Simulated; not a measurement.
# States layer by layer in Ti₂C(OH)₂ MXene bilayer

The density of states of Ti₂C(OH)₂ MXene bilayer, projected onto the atoms of each layer (PBE-D3(BJ), 18 × 18 k-points in the plane). Symbols along the top name the layers, the dashed line is the Fermi level. The brightest or darkest 1 % of values share one colour.

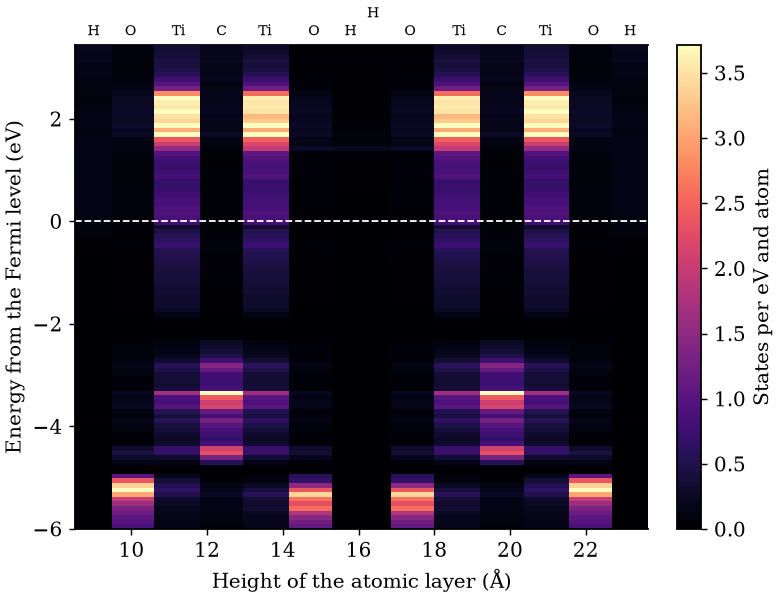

Within 1 eV of the Fermi level the Ti layers at 11.2, 13.5, 18.6 and 20.9 Å have the most states, 0.69 per eV and atom, and the H layers at 15.8 and 16.4 Å the fewest, 0.01. Only some of the empty bands were computed, so the map stops below the last of them and may lack states near its top. Whether such a sheet can be made isn't tested here.

Run time: 70 s on 4 threads of Arm Neoverse V1, shared host (SCF, bands and DOS, PBE-D3(BJ), Ti2H2CO2, 14 atoms, k-mesh 18×18×1, cutoff 420 eV).
